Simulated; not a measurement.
## 1T-PbBrI bilayer (like faces together) in a perpendicular field

Aim: how the 1T-PbBrI bilayer (like faces together) screens a field along its normal, and what the field does to its bands. A positive field points along +c.

Program: an electronic-structure code. Level of theory: plane-wave DFT, PBE-D4, built-in PAW. Results are calculated unless marked as measured.

## 1. Set-up

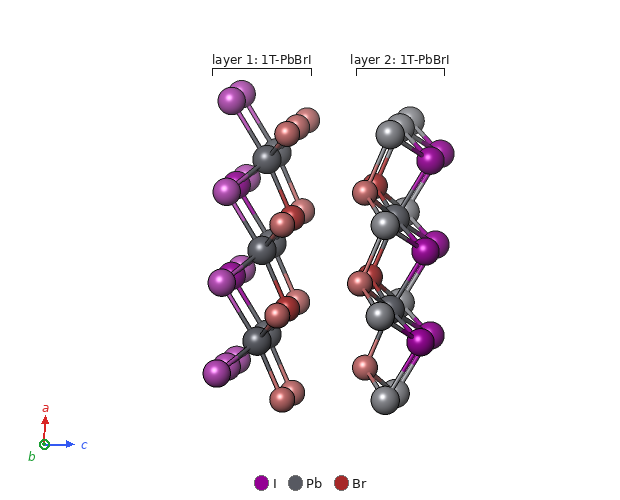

The starting structure, seen from the side, with the c axis across the page (iodine purple, lead dark grey, bromine red). 2×1×1 cells are drawn. Some periodic images of atoms are drawn too.

The cell holds 6 atoms: 2 I, 2 Pb and 2 Br. Cell: a = 4.142 Å, b = 4.142 Å, c = 47.376 Å, α = 90.0°, β = 90.0°, γ = 120.0°. Regions: layer 1: 1T-PbBrI, 3 atoms (1 I, 1 Pb and 1 Br); layer 2: 1T-PbBrI, 3 atoms (1 I, 1 Pb and 1 Br). Vacuum lies along c.

## 2. Relaxation

The starting cell is a guess, so the in-plane lattice and the atoms are relaxed first, with the slab cut off from its images along the normal.

Contents of input.yaml:

```yaml
crystal:
  lattice:
    - [4.142421, 0.0, 0.0]
    - [-2.0712105, 3.5874418192, 0.0]
    - [0.0, 0.0, 47.3757220595]
  atoms:
    - { symbol: I, position: [0.6666666667, 0.3333333333, 0.4137140111] }
    - { symbol: Pb, position: [0.0, 0.0, 0.4443264096] }
    - { symbol: Br, position: [0.3333333333, 0.6666666667, 0.4662274277] }
    - { symbol: I, position: [0.0, 0.0, 0.5862859889] }
    - { symbol: Pb, position: [0.3333333333, 0.6666666667, 0.5556735904] }
    - { symbol: Br, position: [0.6666666667, 0.3333333333, 0.5337725723] }
  periodic: [true, true, false]
kpoints:
  mp_grid: { grid: [12, 12, 1] }
hamiltonian:
  xc: pbe
  dispersion: d4
scf:
  occupations: { method: fermi_dirac, width: 0.05 }
  convergence: { dr2_threshold: 1.0e-09 }
relax:
  f_tol: 0.004
  max_steps: 90
  cell: {}
output:
  write_potential: true
  write_density: true
  volumetric_format: npy
```

The run is started by

```sh
$ dft run input.yaml --threads 4 --pin off --max-ram 6144MiB --backend cpu --events-out ev --progress --plain --runs-dir out
```

Numbers of over 12 decimals in the logs are rounded to 6 here.

What it wrote:

```text
Warning: relax.cell: scf.convergence.dr2_threshold = 1e-9 eV is looser than the 1.81621770401e-10 eV advised for a relaxation that steers and ends on the stress (1e-10 eV for each atom of the cell: 6, times the square of relax.cell.stress_2d_tol = 0.05 N/m over 18.2 Å (the atoms' height at the walk's start and 5 Å past either face), 2.751e-2 GPa, over a crystal's default 0.05). What an SCF threshold leaves in a stress goes as its square root, and in the free energy as the threshold itself, and one threshold admits the most on a small cell: [figures from the program's tests cut] Set scf.convergence.dr2_threshold to 1.81621770401e-10 eV or tighter. [rest of the remark cut]
Engine: dft, x86_64-unknown-linux-gnu
Pseudopotentials: kind: paw
Pseudopotential: I, paw, valence charge 17, recommended cutoff 420 eV (normal), I.paw
Pseudopotential: Pb, paw, valence charge 14, recommended cutoff 420 eV (normal), Pb.paw
Pseudopotential: Br, paw, valence charge 7, recommended cutoff 420 eV (normal), Br.paw
Functional definition: PBE
  parameter kappa = 0.804
  parameter beta = 0.066725
  exchange = pbe_x(kappa = kappa, mu = beta*pi^2/3)
  correlation = pbe_c(beta = beta)
Crystal: 6 atoms, lattice volume = 704.036 Å³
Basis set: ecut = 420 eV, 13587 PW (Γ), exchange–correlation on 60×60×640 points (8 copies of the dense FFT grid, shifted against one another)
Bands: 46, of which v1, the nominal top of the filled ones, is band 38 counted from 1 (37 counted from 0)
Symmetry: 6 space group operations
Space group: P3m1 (ITA 156), of the structure as read, at distance tolerance 8.9e-5 Å
k-points: 19 of 144 (time reversal used)
Non-local potential: I, projectors of the file, l = 0: 2, l = 1: 2, l = 2: 2, l = 3: 2
Non-local potential: Pb, projectors of the file, l = 0: 2, l = 1: 2, l = 2: 2, l = 3: 2
Non-local potential: Br, projectors of the file, l = 0: 2, l = 1: 2, l = 2: 2
PAW form: soft (Blöchl's): semilocal exchange-correlation on the pseudo side does not see the compensation charge
PAW one-centre angular grid: I, 590 points (default); XC on 64 Gauss nodes
PAW one-centre angular grid: Pb, 590 points (default); XC on 64 Gauss nodes
PAW one-centre angular grid: Br, 110 points (default); XC on 64 Gauss nodes
Initial density: superposition of atomic densities (neutral atoms: chi_scale 0, normalization atom), corrected by the library's trained network
Initial wavefunctions: pseudopotential atomic-orbital guess
Functional: x = pbe(κ = 0.804, μ = 0.219515), c = pbe(β = 0.066725)
SCF iter   1: F=—  HF=-44404.747454 eV  |F-HF|=—  |Δ(HF+E_count)|=         —  Δρ=1.21e-3  dr2=1.74e-2  ethr=1.77e-3  ⟨swp⟩=21.1  Hψ=7109  notcnv=0  defer=8
preconditioner: auto → Resta (q_TF=auto, 1.883 Å⁻¹)  ε∞=1.5  [insulator: Δε(μ)=1.274 eV  Ē_g=14.574 eV  σ=0.050 eV  W_gap=1.00  n_scr=94 (ndim 8)  ℏωp=10.5 eV  f_vac=0.744  D(μ)=0.00/eV (n_scr^D=0)  ε∞_Penn≈1.5  vacuum switching on, ρ_ref=1.5e-2 e/Å³]
SCF iter   2: F=—  HF=-44404.751316 eV  |F-HF|=—  |Δ(HF+E_count)|=   3.86e-3  Δρ=5.35e-4  dr2=9.34e-3  ethr=2.28e-5  ⟨swp⟩=4.2  Hψ=2732  notcnv=0  defer=44
SCF iter   3: F=—  HF=-44404.751262 eV  |F-HF|=—  |Δ(HF+E_count)|=   5.44e-5  Δρ=4.14e-4  dr2=4.60e-3  ethr=1.23e-5  ⟨swp⟩=2.9  Hψ=1440  notcnv=0  defer=44
SCF iter   4: F=—  HF=-44404.751237 eV  |F-HF|=—  |Δ(HF+E_count)|=   2.45e-5  Δρ=2.01e-4  dr2=3.87e-4  ethr=6.05e-6  ⟨swp⟩=2.6  Hψ=1150  notcnv=0  defer=44
SCF iter   5: F=—  HF=-44404.751604 eV  |F-HF|=—  |Δ(HF+E_count)|=   3.67e-4  Δρ=7.59e-5  dr2=5.25e-5  ethr=5.10e-7  ⟨swp⟩=3.6  Hψ=1903  notcnv=0  defer=44
SCF iter   6: F=—  HF=-44404.751685 eV  |F-HF|=—  |Δ(HF+E_count)|=   8.07e-5  Δρ=2.45e-5  dr2=1.58e-5  ethr=6.91e-8  ⟨swp⟩=3.3  Hψ=1719  notcnv=0  defer=44
SCF iter   7: F=—  HF=-44404.751688 eV  |F-HF|=—  |Δ(HF+E_count)|=   3.87e-6  Δρ=1.31e-5  dr2=8.03e-6  ethr=2.08e-8  ⟨swp⟩=2.6  Hψ=1412  notcnv=0  defer=44
SCF iter   8: F=—  HF=-44404.751692 eV  |F-HF|=—  |Δ(HF+E_count)|=   3.38e-6  Δρ=6.09e-6  dr2=1.29e-6  ethr=1.06e-8  ⟨swp⟩=2.3  Hψ=1090  notcnv=0  defer=44
SCF iter   9: F=—  HF=-44404.751772 eV  |F-HF|=—  |Δ(HF+E_count)|=   8.02e-5  Δρ=1.37e-6  dr2=1.86e-8  ethr=1.69e-9  ⟨swp⟩=2.9  Hψ=1522  notcnv=0  defer=44
SCF iter  10: F=—  HF=-44404.751772 eV  |F-HF|=—  |Δ(HF+E_count)|=   2.33e-8  Δρ=5.27e-7  dr2=1.50e-9  ethr=2.45e-11  ⟨swp⟩=3.4  Hψ=2025  notcnv=0  defer=44
SCF iter  11: F=-44404.751772 eV  HF=-44404.751772 eV  |F-HF|=1.46e-10  |Δ(HF+E_count)|=   3.11e-9  Δρ=1.92e-7  dr2=4.50e-10  ethr=1.32e-12  ⟨swp⟩=12.5  Hψ=7030  notcnv=0
SCF 1 converged in 11 iterations: F = -44404.751772 eV  dr2 = 4.50e-10
  greatest PAW one-centre occupation: 0.999 electrons in one spin orbital (limit 2), on the I atom at site 0 (counted from 0), in its partial waves of l = 2
relax step   1: F+E_penalty+E_count = -44404.75177211 eV  Δ(F+E_penalty+E_count) = +0.000e0 eV  max|allowed force component| = 4.932e0 eV/Å  Δτ_max = 0.0000 Å  P = +39.204 N/m  Ω = 704.036 Å³  fix = [c, alpha, beta]  reactions: c +0.000 N/m  (11 SCF iters, accepted)
Crystal: 6 atoms, lattice volume = 729.055 Å³
Basis set: ecut = 420 eV, 14133 PW (Γ), exchange–correlation on 60×60×640 points (8 copies of the dense FFT grid, shifted against one another)
Initial density: handed on by an earlier stage of this run
Initial wavefunctions: those handed on with the density
iter 1 solved again at ethr=1.03e-4 eV; its pass at ethr=3.10e-3 eV (dr2=7.84e-2 eV) is discarded
SCF iter   1: F=—  HF=-44408.480076 eV  |F-HF|=—  |Δ(HF+E_count)|=         —  Δρ=2.43e-3  dr2=7.94e-2  ethr=1.03e-4  ⟨swp⟩=3.7  Hψ=6551  notcnv=0
preconditioner: auto → Resta (q_TF=auto, 1.872 Å⁻¹)  ε∞=1.5  [insulator: Δε(μ)=1.823 eV  Ē_g=14.086 eV  σ=0.050 eV  W_gap=1.00  n_scr=94 (ndim 8)  ℏωp=10.3 eV  f_vac=0.737  D(μ)=0.00/eV (n_scr^D=0)  ε∞_Penn≈1.5  vacuum switching on, ρ_ref=1.4e-2 e/Å³]
SCF iter   2: F=—  HF=-44408.467546 eV  |F-HF|=—  |Δ(HF+E_count)|=   1.25e-2  Δρ=1.29e-3  dr2=3.90e-2  ethr=1.03e-4  ⟨swp⟩=4.8  Hψ=1690  notcnv=0
SCF iter   3: F=—  HF=-44408.464793 eV  |F-HF|=—  |Δ(HF+E_count)|=   2.75e-3  Δρ=8.24e-4  dr2=1.59e-2  ethr=5.13e-5  ⟨swp⟩=4.4  Hψ=1551  notcnv=0  defer=2
SCF iter   4: F=—  HF=-44408.463191 eV  |F-HF|=—  |Δ(HF+E_count)|=   1.60e-3  Δρ=4.51e-4  dr2=2.16e-3  ethr=2.09e-5  ⟨swp⟩=1.6  Hψ=1035  notcnv=0  defer=3
SCF iter   5: F=—  HF=-44408.463230 eV  |F-HF|=—  |Δ(HF+E_count)|=   3.85e-5  Δρ=1.38e-4  dr2=9.97e-5  ethr=2.84e-6  ⟨swp⟩=2.9  Hψ=1377  notcnv=0  defer=3
SCF iter   6: F=—  HF=-44408.463267 eV  |F-HF|=—  |Δ(HF+E_count)|=   3.74e-5  Δρ=3.49e-5  dr2=1.99e-5  ethr=1.31e-7  ⟨swp⟩=3.3  Hψ=1807  notcnv=0  defer=3
[...]
relax step   5: F+E_penalty+E_count = -44411.27850716 eV  Δ(F+E_penalty+E_count) = -2.156e-1 eV  max|allowed force component| = 9.123e-2 eV/Å  Δτ_max = 0.2000 Å  P = +1.438 N/m  Ω = 801.372 Å³  energy of the carried Pulay correction = -3.496e-3 eV  fix = [c, alpha, beta]  reactions: c +0.000 N/m  (11 SCF iters, accepted)
[...]
relax step   6: F+E_penalty+E_count = -44411.31413241 eV  Δ(F+E_penalty+E_count) = -3.563e-2 eV  max|allowed force component| = 3.234e-2 eV/Å  Δτ_max = 0.0896 Å  P = +0.330 N/m  Ω = 816.892 Å³  energy of the carried Pulay correction = -4.013e-3 eV  fix = [c, alpha, beta]  reactions: c +0.000 N/m  (10 SCF iters, accepted)
[...]
relax step   7: F+E_penalty+E_count = -44411.31812605 eV  Δ(F+E_penalty+E_count) = -3.994e-3 eV  max|allowed force component| = 3.083e-2 eV/Å  Δτ_max = 0.0650 Å  P = +0.061 N/m  Ω = 826.737 Å³  energy of the carried Pulay correction = -4.335e-3 eV  fix = [c, alpha, beta]  reactions: c +0.000 N/m  (10 SCF iters, accepted)
[...]
relax step   8: F+E_penalty+E_count = -44411.31846937 eV  Δ(F+E_penalty+E_count) = -3.433e-4 eV  max|allowed force component| = 7.204e-3 eV/Å  Δτ_max = 0.0097 Å  P = -0.028 N/m  Ω = 825.754 Å³  energy of the carried Pulay correction = -4.303e-3 eV  fix = [c, alpha, beta]  reactions: c -0.000 N/m  (9 SCF iters, accepted)
[...]
relax step   9: F+E_penalty+E_count = -44411.31850352 eV  Δ(F+E_penalty+E_count) = -3.415e-5 eV  max|allowed force component| = 3.334e-4 eV/Å  Δτ_max = 0.0019 Å  P = -0.002 N/m  Ω = 825.262 Å³  energy of the carried Pulay correction = -4.287e-3 eV  fix = [c, alpha, beta]  reactions: c -0.000 N/m  (8 SCF iters, accepted)
Initial wavefunctions: pseudopotential atomic-orbital guess (no wavefunctions were taken with the density)
iter 1 solved again at ethr=2.15e-6 eV; its pass at ethr=3.10e-3 eV (dr2=1.63e-3 eV) is discarded
SCF iter   1: F=—  HF=-44411.267623 eV  |F-HF|=—  |Δ(HF+E_count)|=         —  Δρ=5.63e-4  dr2=1.07e-4  ethr=2.15e-6  ⟨swp⟩=4.0  Hψ=8353  notcnv=0
preconditioner: auto → Resta (q_TF=auto, 1.833 Å⁻¹)  ε∞=1.5  [insulator: Δε(μ)=2.670 eV  Ē_g=13.158 eV  σ=0.050 eV  W_gap=1.00  n_scr=104 (ndim 8)  ℏωp=9.7 eV  f_vac=0.710  D(μ)=0.00/eV (n_scr^D=0)  ε∞_Penn≈1.5  vacuum switching on, ρ_ref=1.3e-2 e/Å³]
SCF iter   2: F=—  HF=-44411.304160 eV  |F-HF|=—  |Δ(HF+E_count)|=   3.65e-2  Δρ=2.82e-4  dr2=4.55e-5  ethr=1.41e-7  ⟨swp⟩=3.1  Hψ=1814  notcnv=0
SCF iter   3: F=—  HF=-44411.316907 eV  |F-HF|=—  |Δ(HF+E_count)|=   1.27e-2  Δρ=1.37e-4  dr2=4.58e-5  ethr=5.99e-8  ⟨swp⟩=3.6  Hψ=1839  notcnv=0
SCF iter   4: F=—  HF=-44411.320154 eV  |F-HF|=—  |Δ(HF+E_count)|=   3.25e-3  Δρ=7.31e-5  dr2=1.08e-5  ethr=5.99e-8  ⟨swp⟩=2.2  Hψ=1209  notcnv=0
SCF iter   5: F=—  HF=-44411.321510 eV  |F-HF|=—  |Δ(HF+E_count)|=   1.36e-3  Δρ=2.83e-5  dr2=1.12e-6  ethr=1.43e-8  ⟨swp⟩=2.5  Hψ=1231  notcnv=0
SCF iter   6: F=—  HF=-44411.321969 eV  |F-HF|=—  |Δ(HF+E_count)|=   4.60e-4  Δρ=6.26e-6  dr2=5.45e-8  ethr=1.47e-9  ⟨swp⟩=3.0  Hψ=1356  notcnv=0
SCF iter   7: F=—  HF=-44411.321992 eV  |F-HF|=—  |Δ(HF+E_count)|=   2.23e-5  Δρ=1.13e-6  dr2=8.67e-9  ethr=7.17e-11  ⟨swp⟩=3.1  Hψ=1760  notcnv=0
SCF iter   8: F=—  HF=-44411.321993 eV  |F-HF|=—  |Δ(HF+E_count)|=   1.24e-6  Δρ=4.04e-7  dr2=8.41e-9  ethr=1.14e-11  ⟨swp⟩=2.9  Hψ=1706  notcnv=0
SCF iter   9: F=-44411.321993 eV  HF=-44411.321993 eV  |F-HF|=9.27e-9  |Δ(HF+E_count)|=   5.17e-8  Δρ=1.84e-7  dr2=6.76e-10  ethr=1.32e-12  ⟨swp⟩=17.1  Hψ=7303  notcnv=0
SCF 10 converged in 9 iterations: F = -44411.321993 eV  dr2 = 6.76e-10
  Residual-converged pass: ⟨swp⟩=1.2  Hψ=956  notcnv=0  max |occ|·‖R‖ = 7.0e-9 eV (tolerance 1.0e-8 eV)  dr2=6.76e-10  dr2_onsite=2.68e-11  max |Δocc| = 1.1e-24
relax step  10: F+E_penalty+E_count = -44411.32199300 eV  Δ(F+E_penalty+E_count) = -3.489e-3 eV  max|allowed force component| = 3.103e-4 eV/Å  Δτ_max = 0.0000 Å  P = +0.020 N/m  Ω = 825.262 Å³  fix = [c, alpha, beta]  reactions: c +0.000 N/m  stress off target by 2.01e-2 N/m on what of the cell is left free  SCF on the basis re-selected at this cell (its energy is not comparable with the rows above)  (9 SCF iters)
basis re-selected at this cell: Δ(F+E_penalty+E_count) = -3.489e-3 eV, ΔP = +0.022 N/m vs the last step (what re-selecting the basis moved, of the pressure what is left beyond the Pulay correction that the steps carried, after the strain that the cell walked since its last selection, with what the two solves' SCF thresholds leave and, on support functions, any second-order correction that the steps lacked; it is no m [...]
WARN: The input density's exchange-correlation potential varies sharply where the density is thin. Do not read a vacuum level from v_tot or v_xc, or from such a field of the output density. On a cell that repeats whose density bears no net charge and no dipole along the vacuum's axis use v_es (v_loc + v_h of the components); under efield.dipole_correction with no amplitude use v_es + v_field, which holds any external [...]
SCF converged after 9 iterations
Free energy (F): -44411.321993 eV
Harris-Foulkes:  -44411.321993 eV  (|F-HF|=9.27e-9)
Internal energy: -44411.321993 eV  (E = F + TS)
E sigma→0 (E₀):  -44411.321993 eV
Fermi energy:    -5.080684 eV
--- Per-component energies (eV) ---
  E_band       = -1836.972417
  E_kinetic    = 1215.525312
  E_local      = -228709.296946  (includes V_loc(G=0)·N_el)
  E_nonlocal   = 658.673593
  E_hartree    = 113620.517639
  E_xc         = -1226.334293
  E_vxc        = -728.033872  (∫ρ·V_xc dr)
  E_paw        = -34930.702668  (= ΣΔE_a)
  E_vpaw       = -1514.875751  (= ΣTr[D̂ρ^β])
  E_aug_tail   = 0.000076  (compensation charges beyond the density's cutoff)
  E_ewald      = 104961.864331
  E_disp       = -1.569036  (pairwise vdW)
  E_smearing   = -0.000000  (= −TS)
  E_closure    = 0.000000  (closes the sum)
  Σ components = -44411.321993   (vs F -44411.321993, Δ=0.00e0)
--- Forces (eV/Å), atoms counted from 1 ---
  atom   1  I      0.00000000     0.00000000    -0.00023699
  atom   2  Pb     0.00000000     0.00000000     0.00007197
  atom   3  Br     0.00000000    -0.00000000    -0.00031010
  atom   4  I      0.00000000     0.00000000     0.00024566
  atom   5  Pb     0.00000000     0.00000000    -0.00006728
  atom   6  Br    -0.00000000    -0.00000000     0.00029779
  max |Σ_I F_I| component: 1.04e-6 eV/Å
--- 2D stress c σ (N/m, compression-positive) ---
        0.020128      -0.000000      -0.000000
       -0.000000       0.020128      -0.000000
       -0.000000      -0.000000       0.000000
  P = ½ c Tr σ = 0.0201 N/m
--- Band table (eV; the first three rows and the last of 19) ---
  k-point 0: bands = [... 34 lower, -6.8992, -6.8540, -6.8540, -6.6232, -3.8369, -3.7232, -2.6438, -2.6438, ... 4 higher]
  k-point 1: bands = [... 34 lower, -6.9242, -6.8781, -6.7860, -6.5410, -3.6476, -3.5301, -2.6959, -2.6477, ... 4 higher]
  k-point 2: bands = [... 34 lower, -6.9901, -6.9378, -6.6215, -6.5386, -3.4225, -3.1997, -2.6095, -2.5563, ... 4 higher]
  k-point 18: bands = [... 34 lower, -7.3749, -7.2825, -6.6436, -6.5704, -2.5184, -2.5122, -2.1109, -2.0648, ... 4 higher]
--- Relaxed structure (9 steps of the walk, 9 accepted, 1 SCFs on fresh bases) ---
  F+E_penalty+E_count = -44411.32199300 eV   max|allowed force component| = 3.103e-4 eV/Å   (the final SCF, on the basis selected at the relaxed cell)
  cell:  # Å, volume = 825.2620 Å³
    - [4.484899, 0.0, 0]
    - [-2.242450, 3.884037, 0]
    - [0, 0, 47.3757220595]
  atoms:
    - { symbol: I, position: [0.666667, 0.333333, 0.394583] }
    - { symbol: Pb, position: [-9.408822589320567e-18, -4.215326352525342e-18, 0.435701] }
    - { symbol: Br, position: [0.333333, 0.666667, 0.469841] }
    - { symbol: I, position: [2.085624599131481e-17, 9.343983533256208e-18, 0.605405] }
    - { symbol: Pb, position: [0.333333, 0.666667, 0.564304] }
    - { symbol: Br, position: [0.666667, 0.333333, 0.530166] }
```

Run time: 2.5 min. Hardware: 4 threads of Intel Xeon Platinum 8559C (Emerald Rapids), shared host; peak memory 1.6 GiB; 9.2 min of CPU time.

Relaxation path:

| step | energy less that of the first step (eV) | largest force component (eV/Å) | volume (Å³) |
| --- | --- | --- | --- |
| 1 | 0.0000 | 4.9316 | 704.04 |
| 2 | -3.7116 | 2.8413 | 729.06 |
| 3 | -5.6534 | 1.2185 | 751.61 |
| 4 | -6.3111 | 0.5023 | 777.06 |
| 5 | -6.5267 | 0.0912 | 801.37 |
| 6 | -6.5624 | 0.0323 | 816.89 |
| 7 | -6.5664 | 0.0308 | 826.74 |
| 8 | -6.5667 | 0.0072 | 825.75 |
| 9 | -6.5667 | 0.0003 | 825.26 |
| 10* | -6.5702 | 0.0003 | 825.26 |

Relaxation steps marked * repeat the geometry before them on a plane-wave basis chosen anew for their cell, so energy and pressure can jump there.

The run keeps the 6 symmetry operations that it works with, so distortions that break them were not tested.

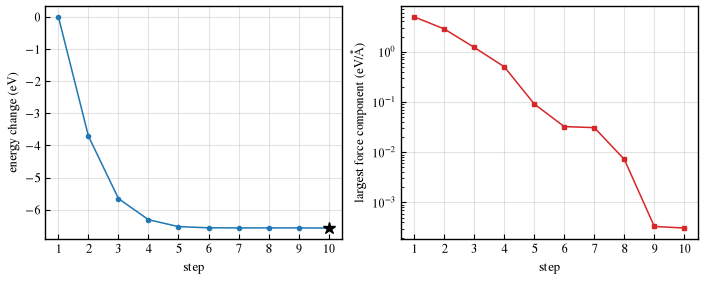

Energy and largest force along the relaxation. Stars mark steps on a basis chosen anew.

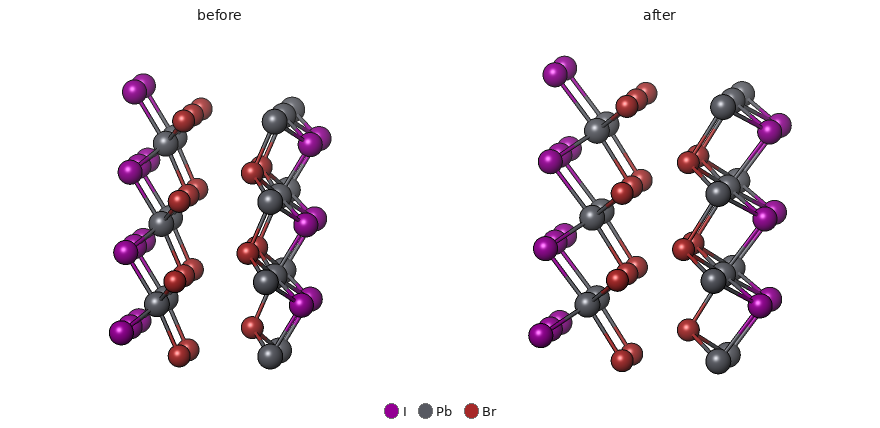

Before and after, at one scale.

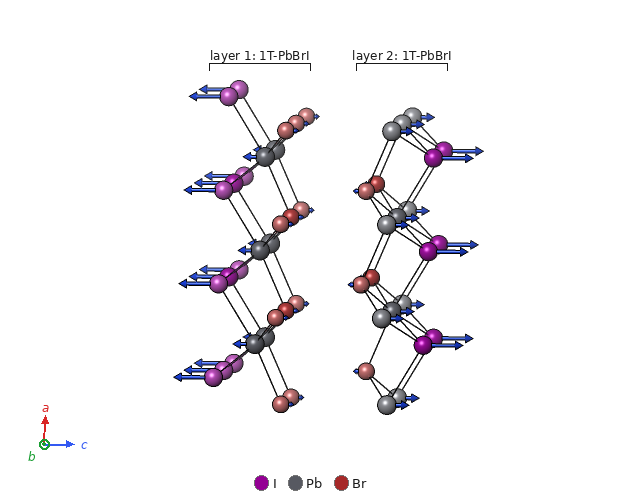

Displacements in the relaxation, exaggerated, measured against the changing cell; the longest in the cell stands for 0.91 Å. 2×1×1 cells are drawn. Some periodic images of atoms are drawn too.

| cell as run | before | after | change |
| --- | --- | --- | --- |
| a (Å) | 4.142 | 4.485 | +8.3 % |
| b (Å) | 4.142 | 4.485 | +8.3 % |

The atoms that moved most (Å, along periodic axes as changes of fractional coordinates times the final cell, across vacuum about the mean position):

| atom | dx | dy | dz | length |
| --- | --- | --- | --- | --- |
| I1 | 0.000 | 0.000 | -0.906 | 0.906 |
| I4 | 0.000 | 0.000 | 0.906 | 0.906 |
| Pb5 | 0.000 | 0.000 | 0.409 | 0.409 |
| Pb2 | 0.000 | 0.000 | -0.409 | 0.409 |
| Br3 | 0.000 | 0.000 | 0.171 | 0.171 |
| Br6 | 0.000 | 0.000 | -0.171 | 0.171 |

Final coordinates:

```cif
data_structure
_symmetry_space_group_name_H-M 'P 1'
_symmetry_Int_Tables_number 1
_cell_length_a 4.4849
_cell_length_b 4.4849
_cell_length_c 47.3757
_cell_angle_alpha 90.000
_cell_angle_beta 90.000
_cell_angle_gamma 120.000
_cell_volume 825.26
loop_
_atom_site_label
_atom_site_type_symbol
_atom_site_fract_x
_atom_site_fract_y
_atom_site_fract_z
_atom_site_occupancy
I1 I 0.66667 0.33333 0.39458 1
Pb2 Pb 0.00000 0.00000 0.43570 1
Br3 Br 0.33333 0.66667 0.46984 1
I4 I 0.00000 0.00000 0.60541 1
Pb5 Pb 0.33333 0.66667 0.56430 1
Br6 Br 0.66667 0.33333 0.53017 1
```

Numbers from this step:

| Property | Result |
| --- | --- |
| gap on the k-mesh | 2.671 eV |

The lattice constant a goes from 4.142 to 4.485 Å.

(Part 1 of 3 ends here.)

[Logs are printed without paths, hosts, clocks, repeated set-up lines and the standing remarks that a program may print on its own settings, such as how far it seeks lower states.]

[Hosts, paths, dates, database ids (printed as entryN), source tags and the programs' standing remarks are cut or masked in the printed files.]

[Maps of the electrostatic potential energy from the program leave out the sawtooth potential of an applied field or a dipole correction, so their vacuum need not be flat; planar profiles and work functions include it.]
